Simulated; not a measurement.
# Zr3SiO8: what a guessed cell relaxes into

Aim: relax a trial structure of Zr3SiO8 and see where it ends.

Computed with an electronic-structure code (DFT PBE, scalar-relativistic, plane waves, PAW, unless a step's input says otherwise).

**1. The system as given**

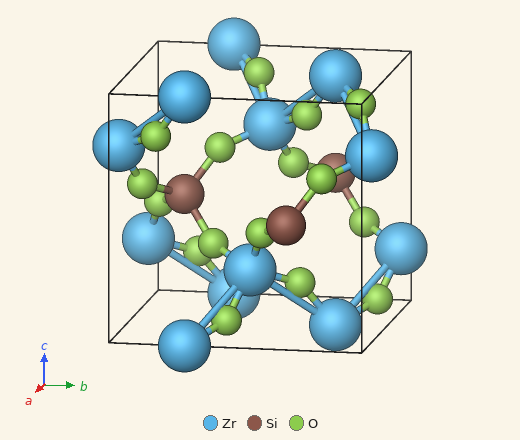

The starting structure, seen slightly off an axis (zirconium blue, silicon brown, oxygen green). Atoms on the faces are drawn again on the opposite ones. The cell drawn here is the conventional one.

Coordinates:

```
CELL_PARAMETERS angstrom
3.27172 -3.27172 0.00000
3.27172 3.27172 0.00000
0.00000 0.00000 6.46671
ATOMIC_POSITIONS crystal
Zr 0.79897 0.79897 0.75000
Zr 0.70103 0.29897 0.00000
Zr 0.20103 0.20103 0.25000
Si 0.29897 0.70103 0.50000
O 0.73989 0.60347 0.92813
O 0.89653 0.23989 0.17813
O 0.26011 0.39653 0.42813
O 0.10347 0.76011 0.67813
O 0.23989 0.89653 0.32187
O 0.39653 0.26011 0.07187
O 0.76011 0.10347 0.82187
O 0.60347 0.73989 0.57187
```

The start is an ordering of an alloy on its end members' structure types: elements ordered on the sites of the SiO2 type, Zr/Si on Si (C2, No. 5).

**2. Probe: one point on a coarse mesh**

input.yaml reads:

```yaml
crystal:
  lattice:
    - [3.27171684, -3.27171684, 0.0]
    - [3.27171684, 3.27171684, 0.0]
    - [0.0, 0.0, 6.4667099]
  atoms:
    - { symbol: Zr, position: [0.79897001, 0.79897001, 0.75] }
    - { symbol: Zr, position: [0.70102999, 0.29897001, 0.0] }
    - { symbol: Zr, position: [0.20102999, 0.20102999, 0.25] }
    - { symbol: Si, position: [0.29897001, 0.70102999, 0.5] }
    - { symbol: O, position: [0.73988997, 0.60347001, 0.92813] }
    - { symbol: O, position: [0.89652999, 0.23988997, 0.17813] }
    - { symbol: O, position: [0.26011003, 0.39652999, 0.42813] }
    - { symbol: O, position: [0.10347001, 0.76011003, 0.67813] }
    - { symbol: O, position: [0.23988997, 0.89652999, 0.32187] }
    - { symbol: O, position: [0.39652999, 0.26011003, 0.07187] }
    - { symbol: O, position: [0.76011003, 0.10347001, 0.82187] }
    - { symbol: O, position: [0.60347001, 0.73988997, 0.57187] }
basis:
  ecutwfc: 420
kpoints:
  mp_grid: { grid: [4, 4, 4] }
hamiltonian:
  xc: pbe
scf:
  occupations: { method: gaussian, width: 0.1 }
  lower_state_search: "off"
output:
  forces: true
  stress: true
  eigenvalues: true
```

The run is started by

```sh
$ dft run input.yaml --threads 1 --pin off --max-ram 2560MiB --backend cpu --events-out ev --progress --plain --runs-dir out
```

Further runs follow: rough relaxation on the coarse mesh; full relaxation.

What does the calculation give? Wanted: conventional cell; volume; energy over the elements; gap on the mesh.

As calculated:

```
                                                              quantity                                                                      value
                                symmetry at the end (tolerance 0.02 Å)                                                  space group Amm2 (No. 38)
                                                     conventional cell  a = 6.290 Å, b = 6.681 Å, c = 6.678 Å, α = 90.00°, β = 90.00°, γ = 90.00°
                                                                volume                                                              11.69 Å³/atom
energy over the elements (uncorrected; H, N, O, F and Cl as molecules)                                                              -3.07 eV/atom
                                                       gap on the mesh                                                                    2.54 eV
```

What this shows: The symmetry goes from space group C2 (No. 5) to space group Amm2 (No. 38), and the volume per atom grows by 1.4 % from the first guess. A negative formation energy is needed for stability but isn't enough; other structures and compounds were not set against it here. No finished test with a distortion of lower symmetry is shown, so the end may be a saddle point. Where forces pass 15 eV/Å atoms stand far too close, the PAW spheres overlap strongly and those numbers are rough.

Wall times with 12 atoms in the input, where recorded: PBE single point, 7.8 s; PBE cell relaxation (2 runs), 55 s to 3.2 min each. They ran on one thread of AMD EPYC 9R45 (Zen 5). Each time covers all that its run computed. The hosts were shared, so the times are rough. The program was a development build.
